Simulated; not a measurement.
# I(V) of Al(100) / 4 layers LiH / Fe(100)

How much leaks through the barrier in Al(100) / 4 layers LiH / Fe(100)?

Program: an electronic-structure code. Level of theory: plane-wave DFT, PBE+D3(BJ), PAW files, collinear spin; relaxation of a short slab with its lowest layers held; PAW set soft_1, in the first sound run; inputs show where later runs differ. Results are calculated unless marked as measured.

## Step 1: Set-up

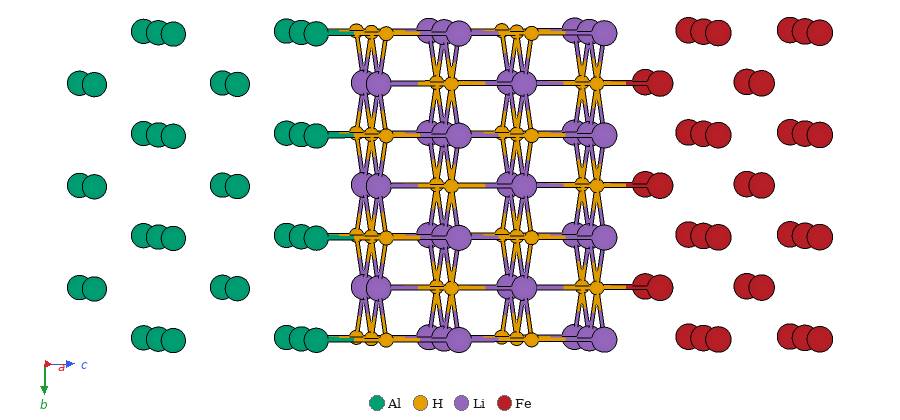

Start, viewed from the side, with the c axis across the page; aluminium teal, hydrogen orange, lithium purple, iron red. 2×3×1 cells are drawn. Some periodic images of atoms are drawn too.

The cell holds 16 atoms: 4 Al, 4 H, 4 Li and 4 Fe. Cell: a = 2.862 Å, b = 2.862 Å, c = 35.334 Å, α = 90.0°, β = 90.0°, γ = 90.0°. It derives from LiH and Al and Fe. Vacuum lies along c.

## Step 2: Relaxation of a short slab

The distances at the junction aren't known in advance. A short slab of four layers a side finds them cheaply; its lowest layers are held. D3(BJ) dispersion is added in case the barrier binds weakly; it also acts between the metal's atoms, where it tends to overbind.

Contents of input.yaml:

```yaml
crystal:
  lattice:
    - [2.862347037, 0.0, 0.0]
    - [0.0, 2.862347037, 0.0]
    - [0.0, 0.0, 35.334095155]
  atoms:
    - { symbol: Al, position: [0.5, 0.5, 0.1698076595] }
    - { symbol: Al, position: [0.0, 0.0, 0.2270890188] }
    - { symbol: Al, position: [0.5, 0.5, 0.2843703781] }
    - { symbol: Al, position: [0.0, 0.0, 0.3416517374] }
    - { symbol: H, position: [0.0, 0.0, 0.3977214771] }
    - { symbol: Li, position: [0.5, 0.5, 0.3977214771] }
    - { symbol: H, position: [0.5, 0.5, 0.4559985198] }
    - { symbol: Li, position: [0.0, 0.0, 0.4559985198] }
    - { symbol: H, position: [0.0, 0.0, 0.5142755624] }
    - { symbol: Li, position: [0.5, 0.5, 0.5142755624] }
    - { symbol: H, position: [0.5, 0.5, 0.5725526051] }
    - { symbol: Li, position: [0.0, 0.0, 0.5725526051] }
    - { symbol: Fe, position: [0.5, 0.5, 0.6232467265], spin: 3.0 }
    - { symbol: Fe, position: [0.0, 0.0, 0.6639273212], spin: 3.0 }
    - { symbol: Fe, position: [0.5, 0.5, 0.704607916], spin: 3.0 }
    - { symbol: Fe, position: [0.0, 0.0, 0.7452885107], spin: 3.0 }
magnetization:
  spin_polarized: true
kpoints:
  mp_grid: { grid: [9, 9, 1] }
hamiltonian:
  xc: pbe
  dispersion: d3bj
  pseudopotentials: { kind: paw, paw: { folder: soft_1 } }
scf:
  occupations: { method: fermi_dirac, width: 0.1 }
relax:
  f_tol: 0.03
  max_steps: 80
  constraints: [{ sites: [0, 1] }]
output:
  write_potential: true
  write_density: true
  volumetric_format: npy
```

Started as:

```console
dft run input.yaml --threads 4 --pin off --max-ram 15360MiB --backend cpu --events-out ev --progress --plain --runs-dir out
```

Numbers of over 12 decimals in the logs are rounded to 6 here.

Log:

```text
Engine: dft, aarch64-unknown-linux-gnu
Pseudopotentials: kind: paw
Pseudopotential: Al, paw, valence charge 3, recommended cutoff 420 eV (normal), soft_1/Al.paw
Pseudopotential: H, paw, valence charge 1, recommended cutoff 420 eV (normal), soft_1/H.paw
Pseudopotential: Li, paw, valence charge 3, recommended cutoff 420 eV (normal), soft_1/Li.paw
Pseudopotential: Fe, paw, valence charge 16, recommended cutoff 420 eV (normal), soft_1/Fe.paw
Functional definition: PBE
  parameter kappa = 0.804
  parameter beta = 0.066725
  exchange = pbe_x(kappa = kappa, mu = beta*pi^2/3)
  correlation = pbe_c(beta = beta)
Crystal: 16 atoms, lattice volume = 289.493 Å³
Basis set: ecut = 420 eV, 5651 PW (Γ), exchange–correlation on 40×40×480 points (8 copies of the dense FFT grid, shifted against one another)
Bands: 68, of which v1, the nominal top of the filled ones, is band 46 counted from 1 (45 counted from 0)
Symmetry: 8 space group operations
Space group: P4mm (ITA 99), of the structure as read, at distance tolerance 6.6e-5 Å
Magnetic group: BNS 99.163 (UNI 823), of the structure as read, at distance tolerance 6.6e-5 Å
k-points: 15 of 81
Non-local potential: Al, projectors of the file, l = 0: 2, l = 1: 2, l = 2: 1
Non-local potential: H, projectors of the file, l = 0: 2, l = 1: 1
Non-local potential: Li, projectors of the file, l = 0: 3, l = 1: 2, l = 2: 1
Non-local potential: Fe, projectors of the file, l = 0: 3, l = 1: 2, l = 2: 3, l = 3: 1
PAW form: soft (Blöchl's): semilocal exchange-correlation on the pseudo side does not see the compensation charge
PAW one-centre angular grid: Al, 110 points (default); XC on 64 Gauss nodes
PAW one-centre angular grid: H, 110 points (default); XC on 64 Gauss nodes
PAW one-centre angular grid: Li, 110 points (default); XC on 96 Gauss nodes
PAW one-centre angular grid: Fe, 590 points (default); XC on 64 Gauss nodes
Initial density: superposition of atomic densities (neutral atoms: chi_scale 0, normalization atom)
Starting moments: Σ|m| = 12 μB on 4 of 16 sites
Initial wavefunctions: pseudopotential atomic-orbital guess
Functional: x = pbe(κ = 0.804, μ = 0.219515), c = pbe(β = 0.066725)
SCF iter   1: F=—  HF=-20958.719796 eV  |F-HF|=—  |Δ(HF+E_count)|=         —  Δρ=2.84e-2 (↑2.04e-2 ↓2.84e-2)  dr2=8.05e1  dr2_m=3.97e-1  M=11.014 μB ∫|m|=11.326 μB  β_m=0.30  ethr=3.10e-3  ⟨swp⟩=12.8  Hψ=12062  notcnv=0  defer=46
Mixer restart at iter 1: flushing history
preconditioner: auto → LDOS  [metal: Δε(μ)=0.015 eV  Ē_g=6.711 eV  σ=0.100 eV  W_gap=0.04  n_scr=44 (ndim 8)  ℏωp=15.7 eV  f_vac=0.317  D(μ)=6.97/eV (n_scr^D=22)]
spin=Collinear: LDOS preconditioning applied to the charge; magnetization (m = ρ↑ − ρ↓) channel mixes plain (no charge-response kernel on spin).
SCF iter   2: F=—  HF=-20957.047031 eV  |F-HF|=—  |Δ(HF+E_count)|=    1.67e0  Δρ=1.80e-2 (↑1.31e-2 ↓1.80e-2)  dr2=2.83e1  dr2_m=2.18e-1  M=11.078 μB ∫|m|=11.431 μB  β_m=0.45  ethr=3.10e-3  ⟨swp⟩=2.5  Hψ=3470  notcnv=0  defer=142
SCF iter   3: F=—  HF=-20957.883192 eV  |F-HF|=—  |Δ(HF+E_count)|=   8.36e-1  Δρ=8.58e-3 (↑8.58e-3 ↓8.10e-3)  dr2=5.32e0  dr2_m=2.68e-2  M=10.983 μB ∫|m|=11.375 μB  β_m=0.42  ethr=3.10e-3  ⟨swp⟩=3.4  Hψ=3620  notcnv=0  defer=164
SCF iter   4: F=—  HF=-20957.823412 eV  |F-HF|=—  |Δ(HF+E_count)|=   5.98e-2  Δρ=3.94e-3 (↑3.58e-3 ↓3.94e-3)  dr2=2.65e0  dr2_m=1.26e-2  M=10.935 μB ∫|m|=11.367 μB  β_m=0.64  ethr=3.10e-3  ⟨swp⟩=2.2  Hψ=2656  notcnv=0  defer=148
SCF iter   5: F=—  HF=-20957.932501 eV  |F-HF|=—  |Δ(HF+E_count)|=   1.09e-1  Δρ=2.31e-3 (↑2.09e-3 ↓2.31e-3)  dr2=2.88e-1  dr2_m=9.36e-3  M=10.680 μB ∫|m|=11.197 μB  β_m=0.64  ethr=2.88e-3  ⟨swp⟩=1.8  Hψ=2336  notcnv=0  defer=160
SCF iter   6: F=—  HF=-20957.940614 eV  |F-HF|=—  |Δ(HF+E_count)|=         —  Δρ=2.52e-3 (↑2.25e-3 ↓2.52e-3)  dr2=2.48e-1  dr2_m=1.44e-2  M=10.567 μB ∫|m|=11.087 μB  β_m=0.64  ethr=3.13e-4  ⟨swp⟩=1.7  Hψ=2364  notcnv=0  defer=164
SCF iter   7: F=—  HF=-20957.938038 eV  |F-HF|=—  |Δ(HF+E_count)|=   2.58e-3  Δρ=1.19e-3 (↑1.19e-3 ↓8.87e-4)  dr2=1.21e-2  dr2_m=2.68e-3  M=10.595 μB ∫|m|=11.108 μB  β_m=0.82  ethr=2.69e-4  ⟨swp⟩=1.0  Hψ=2063  notcnv=0  defer=164
SCF iter   8: F=—  HF=-20957.937996 eV  |F-HF|=—  |Δ(HF+E_count)|=   4.22e-5  Δρ=4.68e-4 (↑4.68e-4 ↓2.77e-4)  dr2=1.54e-3  dr2_m=1.22e-4  M=10.600 μB ∫|m|=11.110 μB  β_m=0.70  ethr=1.32e-5  ⟨swp⟩=2.1  Hψ=2832  notcnv=0  defer=162
SCF iter   9: F=—  HF=-20957.937720 eV  |F-HF|=—  |Δ(HF+E_count)|=   2.76e-4  Δρ=2.17e-4 (↑2.17e-4 ↓1.31e-4)  dr2=4.70e-4  dr2_m=2.09e-5  M=10.601 μB ∫|m|=11.109 μB  β_m=0.61  ethr=1.68e-6  ⟨swp⟩=2.2  Hψ=3255  notcnv=0  defer=162
SCF iter  10: F=—  HF=-20957.937667 eV  |F-HF|=—  |Δ(HF+E_count)|=   5.26e-5  Δρ=6.16e-5 (↑3.74e-5 ↓6.16e-5)  dr2=1.76e-5  dr2_m=4.61e-6  M=10.599 μB ∫|m|=11.108 μB  β_m=0.77  ethr=5.11e-7  ⟨swp⟩=2.0  Hψ=2593  notcnv=0  defer=162
SCF iter  11: F=—  HF=-20957.937677 eV  |F-HF|=—  |Δ(HF+E_count)|=   9.46e-6  Δρ=3.57e-5 (↑1.92e-5 ↓3.57e-5)  dr2=1.27e-5  dr2_m=4.68e-7  M=10.599 μB ∫|m|=11.107 μB  β_m=0.70  ethr=1.92e-8  ⟨swp⟩=2.3  Hψ=3535  notcnv=0  defer=162
SCF iter  12: F=-20957.937668 eV  HF=-20957.937676 eV  |F-HF|=8.26e-6  |Δ(HF+E_count)|=   6.04e-7  Δρ=1.92e-5 (↑1.58e-5 ↓1.92e-5)  dr2=8.54e-6  dr2_m=7.35e-8  M=10.600 μB ∫|m|=11.107 μB  ethr=1.38e-8  ⟨swp⟩=9.0  Hψ=13878  notcnv=0
WARN: dispersion: an atom stands within reach of a switch of its C6 between two reference coordination numbers of its element: through that C6 alone, e_disp changes by 0.025 eV or more while the distances to its neighbours run over a stretch of 0.05 Å that contains this geometry (sites counted from 0 in the run's list of atoms or, in a supercell that it derives, in that cell's: here a list of 16) — site 15 (Fe): coordination number 5.424 (about 4.93 to 5.92 with every neighbour 0.05 Å farther or nearer), switch near 5.393 between the references 9.138 (weight 0.87) and 1.648 (weight 0.13), e_disp changing by some 0.15 eV. [rest of the remark cut]
SCF 1 converged in 12 iterations: F = -20957.937668 eV  dr2 = 8.54e-6
  greatest PAW one-centre occupation: 1.001 electrons in one spin orbital (limit 2), on the Fe atom at site 15 (counted from 0), in its partial waves of l = 1
relax step   1: F+E_penalty+E_count = -20957.93766804 eV  Δ(F+E_penalty+E_count) = +0.000e0 eV  max|allowed force component| = 2.823e0 eV/Å  Δτ_max = 0.0000 Å  (12 SCF iters, dr2 threshold 2.25e-5 eV, accepted)
Initial density: handed on by an earlier stage of this run
Starting moments: Σ|m| = 12 μB on 4 of 16 sites; this step starts from the density that it was given
[...]
relax step  13: F+E_penalty+E_count = -20958.18198450 eV  Δ(F+E_penalty+E_count) = -1.621e-3 eV  max|allowed force component| = 2.304e-1 eV/Å  Δτ_max = 0.0203 Å  (7 SCF iters, dr2 threshold 6.90e-6 eV, accepted)
relax step  14: F+E_penalty+E_count = -20958.18347900 eV  Δ(F+E_penalty+E_count) = -1.494e-3 eV  max|allowed force component| = 1.602e-1 eV/Å  Δτ_max = 0.0298 Å  (7 SCF iters, dr2 threshold 8.40e-6 eV, accepted)
relax step  15: F+E_penalty+E_count = -20958.18508842 eV  Δ(F+E_penalty+E_count) = -1.609e-3 eV  max|allowed force component| = 9.175e-2 eV/Å  Δτ_max = 0.0655 Å  (10 SCF iters, dr2 threshold 1.24e-5 eV, accepted)
relax step  16: F+E_penalty+E_count = -20958.18531520 eV  Δ(F+E_penalty+E_count) = -2.268e-4 eV  max|allowed force component| = 6.111e-2 eV/Å  Δτ_max = 0.0035 Å  (6 SCF iters, dr2 threshold 2.76e-6 eV, accepted)
relax step  17: F+E_penalty+E_count = -20958.18578853 eV  Δ(F+E_penalty+E_count) = -4.733e-4 eV  max|allowed force component| = 2.825e-2 eV/Å  Δτ_max = 0.0259 Å  (12 SCF iters, dr2 threshold 1.22e-6 eV, accepted)
iter 1 solved again at ethr=2.31e-12 eV; its pass at ethr=3.10e-3 eV (dr2=2.12e-9 eV) is discarded
SCF iter   1: F=—  HF=-20958.185789 eV  |F-HF|=—  |Δ(HF+E_count)|=         —  Δρ=8.04e-7 (↑8.04e-7 ↓4.06e-7)  dr2=2.09e-9  dr2_m=5.83e-10  M=10.305 μB ∫|m|=10.795 μB  β_m=0.65  ethr=2.31e-12  ⟨swp⟩=1.9  Hψ=5374  notcnv=0  defer=196
preconditioner: auto → LDOS  [metal: Δε(μ)=0.018 eV  Ē_g=6.357 eV  σ=0.100 eV  W_gap=0.04  n_scr=20 (ndim 8)  ℏωp=15.7 eV  f_vac=0.322  D(μ)=9.89/eV (n_scr^D=78)]
spin=Collinear: LDOS preconditioning applied to the charge; magnetization (m = ρ↑ − ρ↓) channel mixes plain (no charge-response kernel on spin).
SCF iter   2: F=-20958.185789 eV  HF=-20958.185789 eV  |F-HF|=7.98e-8  |Δ(HF+E_count)|=   2.01e-9  Δρ=2.26e-6 (↑4.84e-7 ↓2.26e-6)  dr2=8.12e-8  dr2_m=2.97e-9  M=10.305 μB ∫|m|=10.795 μB  ethr=2.27e-12  ⟨swp⟩=6.0  Hψ=10978  notcnv=0
WARN: dispersion: an atom stands within reach of a switch of its C6 between two reference coordination numbers of its element: through that C6 alone, e_disp changes by 0.025 eV or more while the distances to its neighbours run over a stretch of 0.05 Å that contains this geometry (sites counted from 0 in the run's list of atoms or, in a supercell that it derives, in that cell's: here a list of 16) — site 15 (Fe): coordination number 5.327 (about 4.83 to 5.82 with every neighbour 0.05 Å farther or nearer), switch near 5.393 between the references 1.648 (weight 0.98) and 9.138 (weight 0.02), e_disp changing by some 0.15 eV. [rest of the remark cut]
SCF 18 converged in 2 iterations: F = -20958.185789 eV  dr2 = 8.12e-8
relax step  18: F+E_penalty+E_count = -20958.18578872 eV  Δ(F+E_penalty+E_count) = -1.985e-7 eV  max|allowed force component| = 2.825e-2 eV/Å  Δτ_max = 0.0000 Å  (2 SCF iters, accepted)
NSCF: frozen V_eff on 15 k-points
the band table was solved once a step of the walk had ended and its energy, with any forces and stress, was formed, with the checks that follow a solve (11626 applications of the Hamiltonian). They found nothing against the state; the energy, forces and stress were not computed again (output.eigenvalues in the input reference)
WARN: The output density's exchange-correlation potential varies sharply where the density is thin. Do not read a vacuum level from v_tot or v_xc, or from such a field of the output density. On a cell that repeats whose density bears no net charge and no dipole along the vacuum's axis use v_es (v_loc + v_h of the components); under efield.dipole_correction with no amplitude use v_es + v_field, which holds any externa [...]
SCF converged after 2 iterations
Magnetization: 10.3052 μB (51.1526 up, 40.8474 down)
Absolute magnetization: 10.7952 μB (∫|ρ↑−ρ↓|, with the PAW one-centre terms)
Spin contamination: 0.3336 ħ² per cell (⟨S²⟩ above its minimum at these occupations)
Per-site moments (μB) at R_I (Å): [(-0.000299914, 1.180718), (-0.00028005, 1.180718), (-0.000279462, 1.180718), (-0.000202838, 1.004023), (-0.000632108, 0.780892), (8.79824279392374e-6, 0.836331), (-0.00100097, 0.773043), (0.000119707, 0.780892), (-0.00142344, 0.773915), (0.00140757, 0.773043), (-0.00498244, 0.706238), (-0.00339088, 0.773915), (2.113499, 0.706238), (2.368725, 0.997189), (2.482563, 1.028039), (2.980074, 1.029797)]
Free energy (F): -20958.185789 eV
Harris-Foulkes:  -20958.185789 eV  (|F-HF|=7.98e-8)
Internal energy: -20957.880115 eV  (E = F + TS)
E sigma→0 (E₀):  -20958.032952 eV
Entropy (-TS):   -0.305674 eV (-19.105 meV/atom)
Fermi energy:    3.764826 eV
--- Per-component energies (eV) ---
  E_band       = -2138.722167
  E_kinetic    = 1522.037434
  E_local      = -184585.405421  (includes V_loc(G=0)·N_el)
  E_nonlocal   = 1130.613283
  E_hartree    = 90980.153870
  E_xc         = -659.389083
  E_vxc        = -770.171831  (∫ρ·V_xc dr)
  E_paw        = -7509.063686  (= ΣΔE_a)
  E_vpaw       = -1396.019184  (= ΣTr[D̂ρ^β])
  E_aug_tail   = -0.006688  (compensation charges beyond the density's cutoff)
  E_ewald      = 78166.809498
  E_disp       = -3.629322  (pairwise vdW)
  E_smearing   = -0.305674  (= −TS)
  E_closure    = -0.000000  (closes the sum)
  Σ components = -20958.185789   (vs F -20958.185789, Δ=0.00e0)
--- Forces (eV/Å), atoms counted from 1 ---
  atom   1  Al    -0.00000000    -0.00000000    -0.09258380
  atom   2  Al     0.00000000     0.00000000     0.09212244
  atom   3  Al     0.00000000    -0.00000000     0.01337297
  atom   4  Al    -0.00000000    -0.00000000    -0.00532557
  atom   5  H     -0.00000000     0.00000000    -0.00037371
  atom   6  Li     0.00000000    -0.00000000     0.00310582
  atom   7  H     -0.00000000    -0.00000000    -0.00034213
  atom   8  Li     0.00000000    -0.00000000     0.00412485
  atom   9  H     -0.00000000    -0.00000000    -0.00557642
  atom  10  Li    -0.00000000    -0.00000000    -0.00403893
  atom  11  H     -0.00000000    -0.00000000    -0.00674597
  atom  12  Li     0.00000000     0.00000000     0.01364000
  atom  13  Fe    -0.00000000     0.00000000    -0.00328923
  atom  14  Fe    -0.00000000    -0.00000000    -0.01133221
  atom  15  Fe     0.00000000    -0.00000000     0.02825133
  atom  16  Fe    -0.00000000     0.00000000    -0.02492286
  max |Σ_I F_I| component: 8.66e-5 eV/Å
--- Band table (eV; the first three rows and the last of 30) ---
  k-point 0 ↑: bands = [... 42 lower, 2.0949, 2.0949, 2.1627, 2.3118, 2.7565, 2.9270, 3.1930, 3.1930, ... 18 higher]
  k-point 1 ↑: bands = [... 42 lower, 2.0963, 2.3250, 2.3581, 2.3955, 2.6249, 2.8672, 3.0738, 3.3317, ... 18 higher]
  k-point 2 ↑: bands = [... 42 lower, 2.1598, 2.4220, 2.4708, 2.5997, 2.7074, 2.8032, 2.9758, 3.4209, ... 18 higher]
  k-point 14 ↓: bands = [... 42 lower, 4.1235, 4.2766, 4.4027, 5.0231, 5.0745, 5.2865, 5.3442, 5.4245, ... 18 higher]
--- Relaxed structure (18 steps of the walk, 15 accepted, 0 SCFs on fresh bases) ---
  F+E_penalty+E_count = -20958.18578872 eV   max|allowed force component| = 2.825e-2 eV/Å
  atoms:
    - { symbol: Al, position: [0.5, 0.5, 0.169808] }
    - { symbol: Al, position: [0.0, 0.0, 0.227089] }
    - { symbol: Al, position: [0.5, 0.5, 0.286256] }
    - { symbol: Al, position: [7.443347831475456e-18, 0, 0.344755] }
    - { symbol: H, position: [3.817974952541567e-17, 0, 0.413640] }
    - { symbol: Li, position: [0.5, 0.5, 0.410278] }
    - { symbol: H, position: [0.5, 0.5, 0.468728] }
    - { symbol: Li, position: [2.6905547252206806e-17, 0.0, 0.467217] }
    - { symbol: H, position: [2.3677273681603822e-17, 0, 0.524148] }
    - { symbol: Li, position: [0.5, 0.5, 0.521766] }
    - { symbol: H, position: [0.5, 0.5, 0.578211] }
    - { symbol: Li, position: [1.1255036144295552e-17, 0, 0.577245] }
    - { symbol: Fe, position: [0.5, 0.5, 0.626665] }
    - { symbol: Fe, position: [3.594486547744304e-19, 0, 0.664077] }
    - { symbol: Fe, position: [0.5, 0.5, 0.705232] }
    - { symbol: Fe, position: [3.1299758338660175e-18, 0, 0.746594] }
```

Wall time 5.4 min (4 threads of Arm Neoverse V1, shared host); peak memory 1 GiB; 21 min of CPU time.

Step by step:

| step | energy less that of the first step (eV) | largest force component (eV/Å) |
| --- | --- | --- |
| 1 | 0.0000 | 2.8226 |
| 2 | 0.0436 | 1.2778 |
| 3 | -0.0931 | 0.9417 |
| 4 | -0.1560 | 0.8352 |
| 5 | -0.2178 | 3.1049 |
| 6 | -0.2004 | 0.7634 |
| 7 | -0.2133 | 0.7117 |
| 8 | -0.2249 | 0.6175 |
| 9 | -0.2325 | 0.5792 |
| 10 | -0.2394 | 0.3806 |
| 11 | -0.2402 | 0.5249 |
| 12 | -0.2427 | 0.2088 |
| 13 | -0.2443 | 0.2304 |
| 14 | -0.2458 | 0.1602 |
| 15 | -0.2474 | 0.0917 |
| 16 | -0.2476 | 0.0611 |
| 17 | -0.2481 | 0.0283 |
| 18 | -0.2481 | 0.0283 |

Relaxation steps 2, 6, 7 were tried and not accepted.

Forces are held to the 8 operations that the run works with; a distortion that breaks them can't arise in this run.

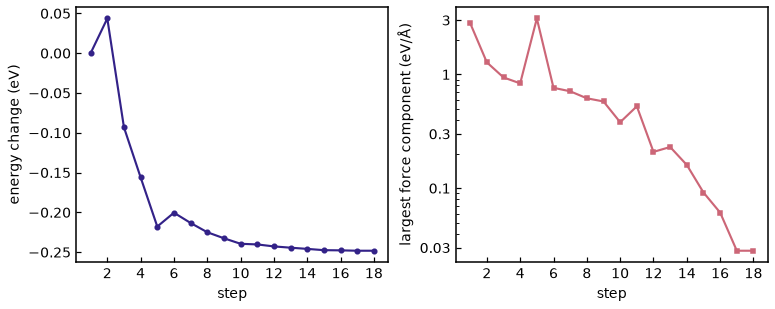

Energy and largest force along the relaxation.

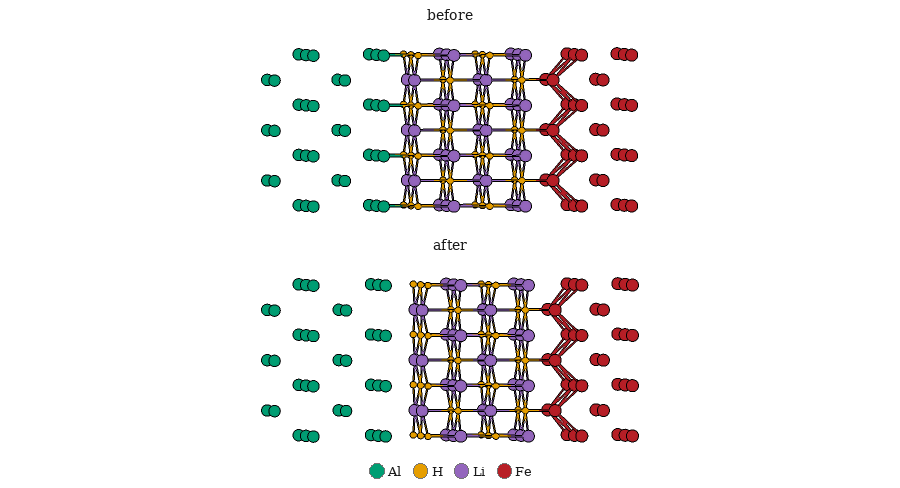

The structure before and after the relaxation, drawn at the same scale.

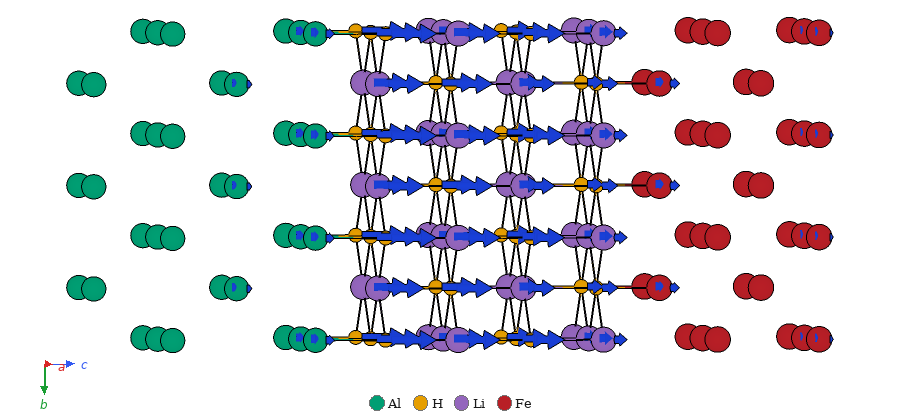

Displacements in the relaxation, exaggerated; the longest in the cell stands for 0.56 Å. 2×3×1 cells are drawn. Some periodic images of atoms are drawn too.

The atoms that moved most (Å):

| atom | dx | dy | dz | length |
| --- | --- | --- | --- | --- |
| H5 | 0.000 | 0.000 | 0.562 | 0.562 |
| H7 | 0.000 | 0.000 | 0.450 | 0.450 |
| Li6 | 0.000 | 0.000 | 0.444 | 0.444 |
| Li8 | 0.000 | 0.000 | 0.396 | 0.396 |
| H9 | 0.000 | 0.000 | 0.349 | 0.349 |
| Li10 | 0.000 | 0.000 | 0.265 | 0.265 |
| H11 | 0.000 | 0.000 | 0.200 | 0.200 |
| Li12 | 0.000 | 0.000 | 0.166 | 0.166 |

Numbers from this step:

```
free energy             : -20958.1858 eV
energy at zero smearing : -20958.0330 eV
Fermi energy            : 3.765 eV
magnetization           : 10.31 μB
absolute magnetization  : 10.80 μB
```

The largest force component on a free atom ends at 0.028 eV/Å, under the tolerance of 0.03, after 18 steps.

[end of part 1 of 3]

[Logs are printed without paths, hosts, clocks, repeated set-up lines and the standing remarks that a program may print on its own settings, such as how far it seeks lower states.]

[Hosts, paths, dates, database ids (printed as entryN), source tags and the programs' standing remarks are cut or masked in the printed files.]
